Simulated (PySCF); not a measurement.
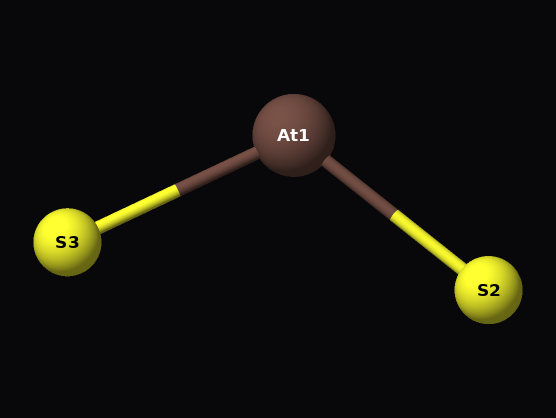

Numbered structure. The species has charge −1 and is a spin singlet. Computed geometry: PBE0/def2-TZVPD with core potentials optimisation.

Describe the coordination of atom 1.

Answer. At1 has 2 neighbours (S2 at 2.43, S3 at 2.43 Å); the arrangement is bent.

The calculation behind this (3 atoms in its input) took 39 s of wall time on 4 threads (processor not recorded).
